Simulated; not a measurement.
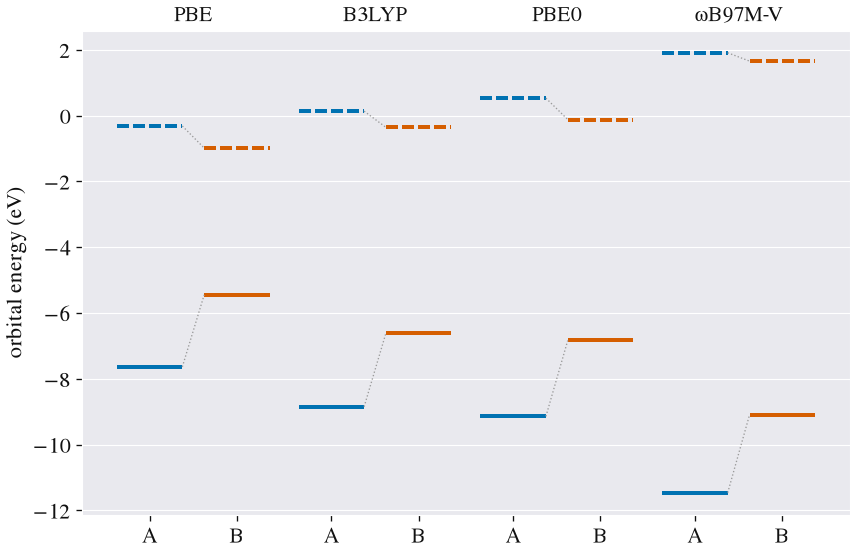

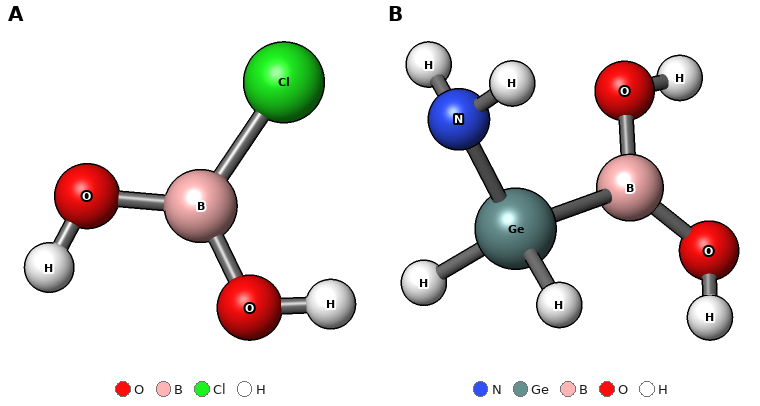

One change: A, BH₂O₂Cl (SMILES OB(O)Cl), becomes B, BGeNH₆O₂ (SMILES [NH2][GeH2][B](O)O). Cl on B is replaced by GeNH₄ (bound through Ge). HOMO (solid) and LUMO (dashed) computed in def2-TZVPP at PBE0-D4/def2-TZVP geometries, both minima by their frequencies, gas phase. Empty levels above zero depend strongly on the basis.

**What does the change do to HOMO and LUMO?**

PBE: the HOMO rises by 2.19 eV, the LUMO falls by 0.67 eV, and the separation goes from 7.32 to 4.46 eV. B3LYP: the HOMO rises by 2.24 eV, the LUMO falls by 0.49 eV, and the separation goes from 8.98 to 6.25 eV. PBE0: the HOMO rises by 2.30 eV, the LUMO falls by 0.65 eV, and the separation goes from 9.67 to 6.72 eV. ωB97M-V: the HOMO rises by 2.37 eV, the LUMO falls by 0.25 eV, and the separation goes from 13.37 to 10.75 eV.

**Do the functionals agree on the effect?**

They agree on the direction for both levels; the HOMO shift lies between 2.19 and 2.37 eV and the LUMO shift between −0.67 and −0.25 eV, while the separations themselves differ by up to 6.3 eV between functionals.

Caveats: one conformer of each flexible molecule.
